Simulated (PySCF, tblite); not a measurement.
# CH₄N−: protonation, part 3 of 4

tblite 0.8.0 and PySCF 2.14.0. Atoms count from 0. Earlier steps stand in the parts before.

## 16. Single point (CH₅N, [CH2-][NH3+]): M06-2X/ma-def2-TZVP

Geometry: PBE0-D3(BJ)/ma-def2-SVP.

What the job is given:

```
{"job": {"kind": "sp", "xc": "M06-2X", "basis": "ma-def2-TZVP", "grid": 3}, "charge": 0, "multiplicity": 1}
C     -0.795388     0.307315     0.136899
N      0.691232     0.010573     0.202877
H     -1.240869    -0.250781     0.979556
H     -1.140195    -0.161552    -0.802123
H      1.145053     0.479808    -0.582450
H      1.050237    -0.968048     0.202305
H      1.075872     0.455182     1.037669
```

The program printed:

```text
coarse grid: 22664 points
cycle   1  E = -95.6861802023  dE =  1.333e-01  |g| = 4.120e-01  |ddm| = 1.584e+00
cycle   2  E = -95.6949951243  dE = -8.815e-03  |g| = 4.030e-01  |ddm| = 1.199e+00
cycle   3  E = -95.7385779057  dE = -4.358e-02  |g| = 3.588e-02  |ddm| = 5.770e-01
cycle   4  E = -95.7388775966  dE = -2.997e-04  |g| = 6.259e-03  |ddm| = 4.966e-02
cycle   5  E = -95.7388942317  dE = -1.664e-05  |g| = 2.019e-03  |ddm| = 1.433e-02
cycle   6  E = -95.7388956535  dE = -1.422e-06  |g| = 1.066e-03  |ddm| = 4.518e-03
final grid: 77064 points
cycle   7  E = -95.7393298577  dE = -2.849e-06  |g| = 7.425e-04  |ddm| = 5.877e-03
cycle   8  E = -95.7393299276  dE = -6.997e-08  |g| = 5.741e-04  |ddm| = 1.210e-03
cycle   9  E = -95.7393300063  dE = -7.870e-08  |g| = 1.201e-04  |ddm| = 6.410e-04
cycle  10  E = -95.7393300108  dE = -4.444e-09  |g| = 2.148e-05  |ddm| = 2.566e-04
converged SCF energy = -95.7393300108
```

It took 2.9 s on 1 thread of Arm Neoverse V2, shared host.

## 17. Geometry optimisation with GFN2-xTB

This step treats CH5N (triplet), labelled `[CH2]N.[H]` (the label fixes atoms and charge, not where charge and spin sit).

What the job is given:

```
{"job": {"kind": "relax", "xc": "GFN2-xTB", "basis": "xTB"}, "charge": 0, "multiplicity": 3}
C     -0.779100     0.301200     0.131600
N      0.680500     0.019200     0.179900
H     -1.223400    -0.258400     0.982700
H     -1.142700    -0.146900    -0.822700
H      1.141800     0.476000    -0.571100
H      1.039200    -0.969800     0.193500
H      1.076300     0.461000     1.026700
```

The program printed:

```text
step      E/eV     max force
  0    -195.88412   11.484
  1    -198.39941    3.529
  2    -198.81000    2.119
  3    -198.98934    1.984
  4    -199.40733    5.373
  5    -199.72368    5.997
  6    -200.11504    5.552
  7    -200.79382    2.506
  8    -201.02323    3.098
  9    -201.21962    1.042
 10    -201.28855    0.731
 11    -201.32287    0.582
 12    -201.33936    0.249
 13    -201.34396    0.244
 14    -201.35322    0.387
 15    -201.36033    0.331
 16    -201.36514    0.198
 17    -201.36721    0.128
 18    -201.36867    0.127
 19    -201.37061    0.151
 20    -201.37174    0.096
 21    -201.37203    0.037
 22    -201.37209    0.030
 23    -201.37218    0.043
 24    -201.37235    0.063
 25    -201.37260    0.071
 26    -201.37285    0.067
 27    -201.37302    0.044
 28    -201.37310    0.036
 29    -201.37321    0.047
 30    -201.37340    0.069
 31    -201.37364    0.075
 32    -201.37389    0.060
 33    -201.37421    0.061
 34    -201.37481    0.088
 35    -201.37607    0.178
 36    -201.37821    0.272
 37    -201.38032    0.247
 38    -201.38193    0.124
 39    -201.38237    0.049
 40    -201.38250    0.043
 41    -201.38267    0.043
 42    -201.38352    0.072
 43    -201.38433    0.092
 44    -201.38529    0.058
 45    -201.38569    0.059
 46    -201.38586    0.045
 47    -201.38598    0.035
 48    -201.38621    0.036
 49    -201.38643    0.036
 50    -201.38657    0.034
 51    -201.38666    0.027
 52    -201.38672    0.019
 53    -201.38675    0.016
 54    -201.38676    0.011
 55    -201.38676    0.005
```

Relaxation path: (not every step is listed)

```csv
step,energy from step 0 (eV),largest force (eV/Å)
0,0.0000,11.4844
1,-2.5153,3.5285
2,-2.9259,2.1189
3,-3.1052,1.9839
4,-3.5232,5.3731
5,-3.8396,5.9968
6,-4.2309,5.5524
7,-4.9097,2.5059
8,-5.1391,3.0976
12,-5.4552,0.2492
16,-5.4810,0.1980
20,-5.4876,0.0960
24,-5.4882,0.0632
28,-5.4890,0.0364
32,-5.4898,0.0597
36,-5.4941,0.2724
40,-5.4984,0.0430
44,-5.5012,0.0581
48,-5.5021,0.0362
50,-5.5025,0.0340
51,-5.5025,0.0267
52,-5.5026,0.0194
53,-5.5026,0.0157
54,-5.5026,0.0106
55,-5.5026,0.0051
```

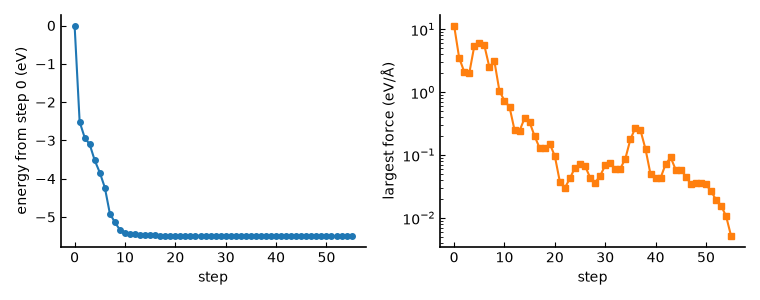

Energy and force, step by step.

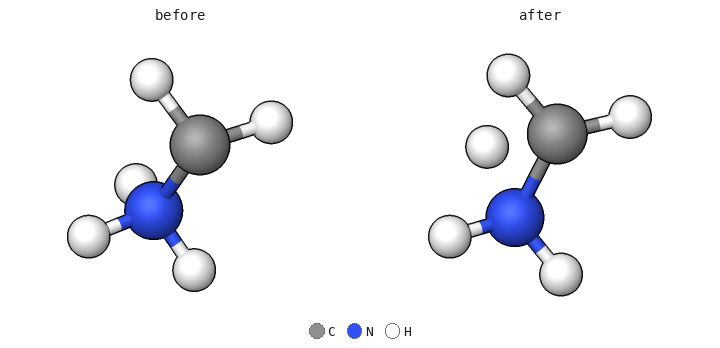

The geometry before (left) and after (right).

Close pairs (by a distance rule), those that changed most:

```csv
bond,before (Å),after (Å),change (Å)
N1–H5,1.052,2.248,+1.196
C0–N1,1.487,1.399,-0.089
C0–H3,1.115,1.073,-0.043
C0–H2,1.111,1.073,-0.039
N1–H6,1.034,1.010,-0.024
N1–H4,0.993,1.010,+0.018
```

The end geometry stands in the next job.

## 18. Infrared spectrum with GFN2-xTB

What the job is given:

```
{"job": {"kind": "ir", "xc": "GFN2-xTB", "basis": "xTB"}, "charge": 0, "multiplicity": 3}
C     -0.729574     0.145319     0.120946
N      0.649764     0.365640     0.195372
H     -1.201036    -0.221624     1.011717
H     -1.111908    -0.157301    -0.834430
H      1.050713     0.814499    -0.615975
H      1.165925    -1.822164     0.173030
H      0.968724     0.757936     1.069918
```

The program printed:

```text
mode    cm-1     km/mol
  1     145.4      0.03
  2     188.1      3.45
  3     423.1     28.64
  4     444.9     44.69
  5     566.0    106.97
  6     730.8    132.00
  7     893.0      3.82
  8    1218.5      9.95
  9    1259.1     24.52
 10    1389.2      9.50
 11    1498.1     37.80
 12    3122.1     26.98
 13    3172.0     44.34
 14    3400.4      5.00
 15    3461.7      0.08
ZPE 131.064  H(298)-E 146.662  G(298)-E 64.284 kJ/mol  S 276.30 J/(mol K)
```

Which atoms move in the most intense modes:

```csv
cm⁻¹,km/mol,atoms
423,28.6,"H4 28 %, H6 28 %, H3 21 %, H2 21 %"
445,44.7,H5 93 %
566,107.0,"H2 37 %, H3 37 %, C0 20 %"
731,132.0,"H6 36 %, H4 35 %, N1 21 %"
1259,24.5,"N1 36 %, C0 33 %, H3 12 %, H2 12 %"
1498,37.8,"H4 36 %, H6 36 %, N1 14 %"
3122,27.0,"H3 49 %, H2 48 %"
3172,44.3,"H2 45 %, H3 44 %, C0 10 %"
```

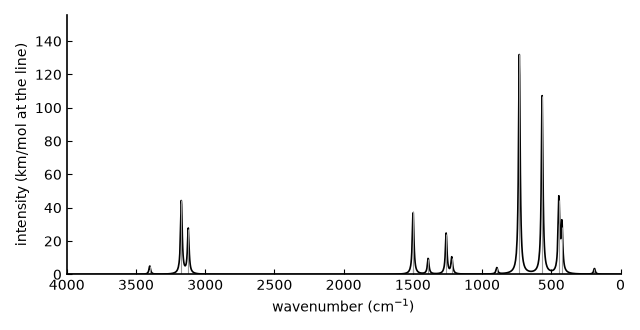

The infrared spectrum from these modes, unscaled. Lines are broadened to a width of 14 cm⁻¹ (Lorentzian).

## 19. Optimising the geometry at PBE0-D3(BJ)/ma-def2-SVP

This step treats CH5N (triplet), labelled `[CH2]N.[H]` (the label fixes atoms and charge, not where charge and spin sit).

Settings changed since step 18:

```diff
@@ -1,2 +1,2 @@
-{"job": {"kind": "ir", "xc": "GFN2-xTB", "basis": "xTB"}, "charge": 0, "multiplicity": 3}
+{"job": {"xc": "PBE0", "basis": "ma-def2-SVP", "d3": "d3bj", "grid": 1, "kind": "geom"}, "charge": 0, "multiplicity": 3}
 C     -0.729574     0.145319     0.120946
```

The program printed:

```text
step   0  E = -95.52418470  max force = 0.019658
step   1  E = -95.52615407  max force = 0.002854
step   2  E = -95.52647740  max force = 0.004207
step   3  E = -95.52663418  max force = 0.001388
step   4  E = -95.52666237  max force = 0.000519
step   5  E = -95.52667100  max force = 0.000165
optimisation converged
```

It took 5.5 s on 1 thread of Arm Neoverse V2, shared host.

The steps of the relaxation:

```csv
step,energy from step 0 (eV),largest force component (eV/Å)
0,0.0000,1.0109
1,-0.0536,0.1468
2,-0.0624,0.2163
3,-0.0667,0.0714
4,-0.0674,0.0267
5,-0.0677,0.0085
```

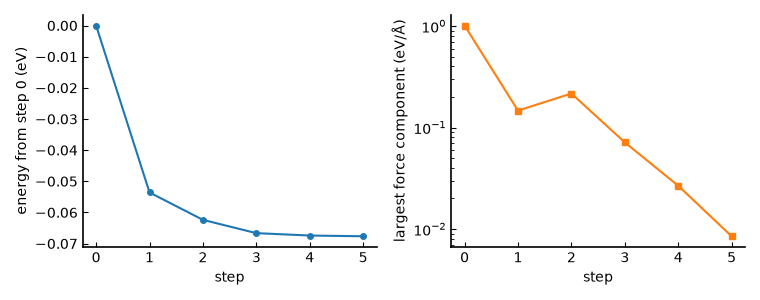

Energy and force, step by step.

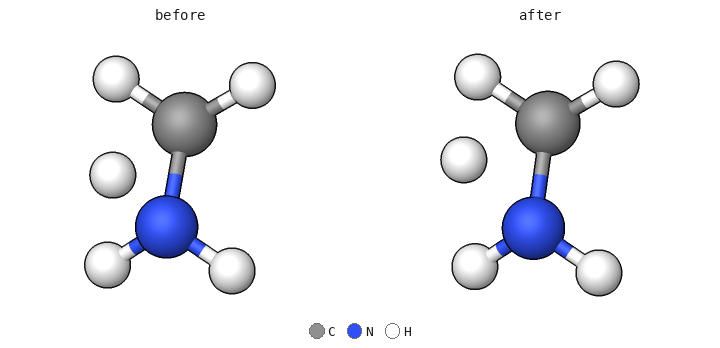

The geometry before (left) and after (right).

Distances of close pairs at the start and the end, largest changes first:

```csv
bond,before (Å),after (Å),change (Å)
C0–H2,1.073,1.091,+0.019
C0–H3,1.073,1.091,+0.019
C0–N1,1.399,1.384,-0.015
N1–H6,1.010,1.013,+0.003
N1–H4,1.010,1.013,+0.003
```

The next job starts from the end point, and lists it.

```csv
at the end point,value
point group (found at 0.08 Å tolerance),Cs
"rotational constants (GHz, main isotopes)","44.005, 23.621, 19.088"
dipole moment (D),1.29
⟨S²⟩,2.004
```

## 20. Harmonic vibrations (CH₅N (triplet), [CH2]N.[H]): PBE0-D3(BJ)/ma-def2-SVP

What the job is given:

```
{"job": {"xc": "PBE0", "basis": "ma-def2-SVP", "d3": "d3bj", "grid": 2, "kind": "hessian"}, "charge": 0, "multiplicity": 3}
C     -0.725086     0.160284     0.127491
N      0.609826     0.519075     0.200550
H     -1.184605    -0.237309     1.034172
H     -1.096913    -0.180352    -0.840498
H      1.005588     0.981592    -0.609358
H      1.231239    -2.262830     0.146697
H      0.927422     0.930884     1.070047
```

The program printed:

```text
coarse grid: 5248 points
cycle   1  E = -95.4976889811  dE = -4.373e-02  |g| = 1.667e-01  |ddm| = 1.712e+00
cycle   2  E = -95.5040979351  dE = -6.409e-03  |g| = 1.613e-01  |ddm| = 4.023e-01
cycle   3  E = -95.5174095500  dE = -1.331e-02  |g| = 2.664e-02  |ddm| = 1.897e-01
cycle   4  E = -95.5177565113  dE = -3.470e-04  |g| = 1.313e-02  |ddm| = 3.754e-02
cycle   5  E = -95.5178524869  dE = -9.598e-05  |g| = 5.664e-03  |ddm| = 1.505e-02
cycle   6  E = -95.5178724341  dE = -1.995e-05  |g| = 1.033e-03  |ddm| = 8.837e-03
cycle   7  E = -95.5178743752  dE = -1.941e-06  |g| = 2.940e-04  |ddm| = 3.198e-03
final grid: 49064 points
cycle   8  E = -95.5266635398  dE = -9.307e-06  |g| = 3.832e-03  |ddm| = 1.201e-02
cycle   9  E = -95.5266590619  dE =  4.478e-06  |g| = 5.058e-03  |ddm| = 8.022e-03
cycle  10  E = -95.5266705557  dE = -1.149e-05  |g| = 3.738e-04  |ddm| = 4.124e-03
cycle  11  E = -95.5266706247  dE = -6.900e-08  |g| = 7.444e-05  |ddm| = 3.795e-04
cycle  12  E = -95.5266706282  dE = -3.481e-09  |g| = 1.466e-05  |ddm| = 1.190e-04
cycle  13  E = -95.5266706285  dE = -2.540e-10  |g| = 3.746e-06  |ddm| = 4.395e-05
cycle  14  E = -95.5266706285  dE = -2.549e-11  |g| = 5.203e-07  |ddm| = 1.635e-05
converged SCF energy = -95.5266706285

mode    cm-1
  1      70.9
  2     145.7
  3     169.5
  4     443.0
  5     579.7
  6     609.9
  7     923.9
  8    1267.5
  9    1298.5
 10    1462.4
 11    1630.4
 12    3177.2
 13    3303.2
 14    3605.5
 15    3717.5
ZPE 134.010  H(298)-E 151.095  G(298)-E 64.768 kJ/mol  S 289.54 J/(mol K)
```

It took 30 s on 1 thread of Arm Neoverse V2, shared host; peak memory 0.89 GiB.

Zero-point energy 134.01 kJ/mol (xTB gave 131.06).

## 21. Protonation: M06-2X/ma-def2-TZVP

This step combines the energies above: geometries from PBE0-D3(BJ)/ma-def2-SVP, zero-point and thermal terms from PBE0-D3(BJ)/ma-def2-SVP.

What the job is given:

```
{"job": {"kind": "pa", "geom": {"xc": "PBE0", "basis": "ma-def2-SVP", "d3": "d3bj", "grid": 1}, "hess": 1, "level": {"xc": "M06-2X", "basis": "ma-def2-TZVP", "grid": 3}}, "charge": -1, "multiplicity": 1}
C     -0.699824     0.315368     0.110951
N      0.730073    -0.032438     0.240893
H     -1.292788    -0.273996     0.845014
H     -1.105443     0.087685    -0.907190
H      1.321236     0.747514    -0.029049
H      1.052204    -0.840020    -0.305426
```

Output (the driver's rows laid out field by field):

```text
protonation site by site, M06-2X/ma-def2-TZVP // PBE0-D3(BJ)/ma-def2-SVP

row 1
  formula                 CH5N
  charge                  0
  multiplicity            1
  smiles                  CN
  kept                    yes
  pieces                  1
  point_group             Cs
  atom                    0
  element                 C
  electronic              1782.32
  enthalpy                1745.84
  free_energy             1714.27
  share_gas               1.0

row 2
  formula                 CH5N
  charge                  0
  multiplicity            1
  smiles                  [CH2-][NH3+]
  kept                    yes
  pieces                  1
  point_group             Cs
  atom                    1
  element                 N
  electronic              1509.71
  enthalpy                1475.57
  free_energy             1444.15
  share_gas               4.754e-48
```

Run time: 96 s. Hardware: 1 thread of Arm Neoverse V2, shared host; peak memory 0.89 GiB.

Energy given off on adding a proton (kJ/mol, gas phase, 298 K for the thermal columns):

```csv
site,product,electronic,enthalpy,free energy
C0,CN,1782.3,1745.8,1714.3
N1,[CH2-][NH3+],1509.7,1475.6,1444.2
```

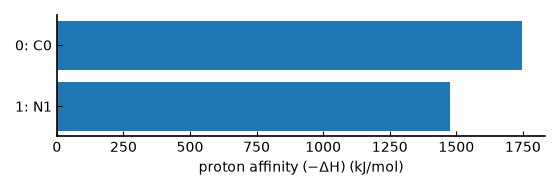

Energy given off on adding a proton, as enthalpies.

## 22. Single point (CH4N−): wavefunction

Geometry: PBE0-D3(BJ)/ma-def2-SVP.

What the job is given:

```
{"job": {"kind": "sp", "xc": "CCSD(T)", "basis": "ma-def2-TZVP", "grid": 2}, "charge": -1, "multiplicity": 1}
C     -0.699824     0.315368     0.110951
N      0.730073    -0.032438     0.240893
H     -1.292788    -0.273996     0.845014
H     -1.105443     0.087685    -0.907190
H      1.321236     0.747514    -0.029049
H      1.052204    -0.840020    -0.305426
```

With the program's defaults for keys left out, this is: wavefunction single point, frozen core, gas phase.

The program printed:

```text
final grid: 43688 points
cycle   1  E = -94.5105846464  dE = -3.132e-02  |g| = 3.640e-01  |ddm| = 1.608e+00
cycle   2  E = -94.5460656081  dE = -3.548e-02  |g| = 2.154e-01  |ddm| = 7.899e-01
cycle   3  E = -94.5575253853  dE = -1.146e-02  |g| = 3.570e-02  |ddm| = 2.284e-01
cycle   4  E = -94.5583748456  dE = -8.495e-04  |g| = 1.196e-02  |ddm| = 9.969e-02
cycle   5  E = -94.5585411713  dE = -1.663e-04  |g| = 5.861e-03  |ddm| = 6.427e-02
cycle   6  E = -94.5585840693  dE = -4.290e-05  |g| = 2.530e-03  |ddm| = 4.080e-02
cycle   7  E = -94.5586001911  dE = -1.612e-05  |g| = 9.810e-04  |ddm| = 4.136e-02
cycle   8  E = -94.5586025656  dE = -2.375e-06  |g| = 2.964e-04  |ddm| = 2.251e-02
cycle   9  E = -94.5586028940  dE = -3.284e-07  |g| = 1.227e-04  |ddm| = 1.041e-02
cycle  10  E = -94.5586029520  dE = -5.800e-08  |g| = 4.332e-05  |ddm| = 4.855e-03
cycle  11  E = -94.5586029580  dE = -5.959e-09  |g| = 1.373e-05  |ddm| = 1.432e-03
converged SCF energy = -94.5586029580
E(HF, exact integrals) = -94.5586242071
E(MP2) = -94.9662087717
E(CCSD) = -94.9856497918
E(CCSD(T)) = -95.0026529276
T1 diagnostic = 0.0149
```

Wall time 18 s (1 thread of Arm Neoverse V2, shared host); peak memory 0.7 GiB.

## 23. Single point (CH₅N, CN): wavefunction

Geometry: PBE0-D3(BJ)/ma-def2-SVP.

What the job is given:

```
{"job": {"kind": "sp", "xc": "CCSD(T)", "basis": "ma-def2-TZVP", "grid": 2}, "charge": 0, "multiplicity": 1}
C     -0.671095     0.305514     0.104780
N      0.747133     0.055006     0.248602
H     -1.239390    -0.411247     0.718025
H     -1.066112     0.243829    -0.929885
H      1.304460     0.718680    -0.282075
H      1.000708    -0.876864    -0.067757
H     -0.912008     1.308631     0.490321
```

Method: wavefunction single point, frozen core, gas phase.

The program printed:

```text
final grid: 49064 points
cycle   1  E = -95.2318800183  dE =  3.758e-02  |g| = 2.767e-01  |ddm| = 1.549e+00
cycle   2  E = -95.2522428102  dE = -2.036e-02  |g| = 8.373e-02  |ddm| = 2.883e-01
cycle   3  E = -95.2539216002  dE = -1.679e-03  |g| = 3.047e-02  |ddm| = 7.246e-02
cycle   4  E = -95.2541788323  dE = -2.572e-04  |g| = 6.268e-03  |ddm| = 2.226e-02
cycle   5  E = -95.2541933345  dE = -1.450e-05  |g| = 1.744e-03  |ddm| = 7.629e-03
cycle   6  E = -95.2541950919  dE = -1.757e-06  |g| = 6.169e-04  |ddm| = 3.023e-03
cycle   7  E = -95.2541953623  dE = -2.703e-07  |g| = 1.961e-04  |ddm| = 1.278e-03
cycle   8  E = -95.2541954022  dE = -3.989e-08  |g| = 3.828e-05  |ddm| = 5.374e-04
cycle   9  E = -95.2541954036  dE = -1.402e-09  |g| = 8.190e-06  |ddm| = 1.466e-04
converged SCF energy = -95.2541954036
E(HF, exact integrals) = -95.2542097175
E(MP2) = -95.6444085837
E(CCSD) = -95.6705765228
E(CCSD(T)) = -95.6845027522
T1 diagnostic = 0.0085
```

Run time: 18 s. Hardware: 1 thread of Arm Neoverse V2, shared host; peak memory 0.76 GiB.

(Continued in part 4 of 4.)
